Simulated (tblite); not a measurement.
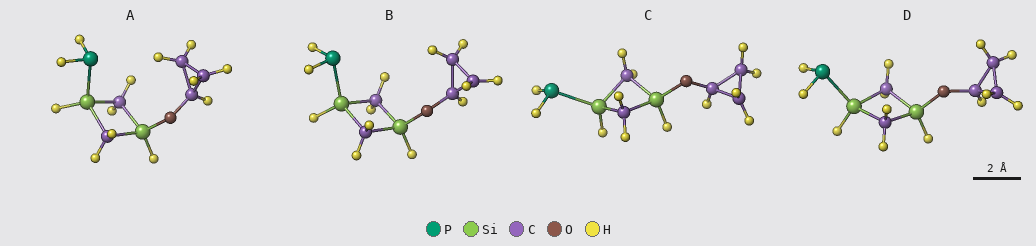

4 geometries from one relaxation of C₅H₁₃OPSi₂, in shuffled order. Style: ball-and-stick. Shown from a free direction.

All numbers below come from tblite, GFN2-xTB geometry optimisation, gas phase. 

> Put them in the order of the run, from the start to the converged end.

C, D, B, A. They are steps 0, 88, 197, 234, at +1.751 eV, +0.059 eV, +0.024 eV relative to the last. The energy falls by 1.751 eV in 234 geometry steps. The largest move after the best rigid fit is that of an H atom, 3.68 Å. Largest moves by element: H 3.68 Å, P 3.00 Å, C 1.82 Å, O 1.63 Å, Si 1.51 Å. Some distances before and after: H–P 1.467 → 1.386 Å, O–Si 1.683 → 1.620 Å, H–P 1.446 → 1.383 Å, P–Si 2.188 → 2.248 Å. Bond angles that change, for instance: Si–O–C 105.5° → 130.8°, H–P–H 108.7° → 92.2°, Si–P–H 108.2° → 94.9°. Among other motions, torsion angles change about C–O by about 75°, O–Si by about 70°, C–Si by about 50°. The run took 11 s on 1 thread of Intel(R) Xeon(R) Processor @ 2.50GHz, with other jobs on the host.
